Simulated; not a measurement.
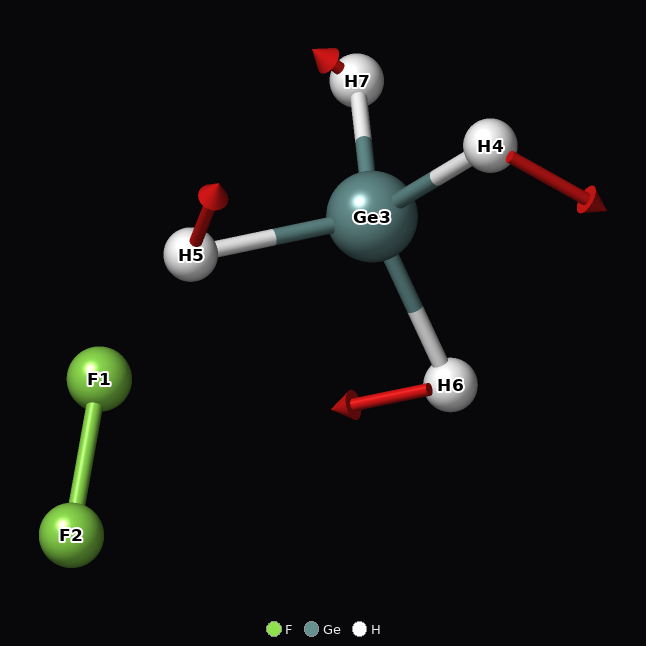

The arrows show one normal mode. Harmonic vibrations computed with RKS PBE0-D4/def2-TZVP at a stationary point of the same level.

### At what wavenumber does it lie?

74 cm⁻¹; it is mode 5 of 15 counted from the lowest.

Time and hardware: the PBE0-D4/def2-TZVP vibrational analysis behind this (7 atoms in its input) took 54 s of wall time on 4 threads of Arm Neoverse N1. The host was shared, and the program was a development build.
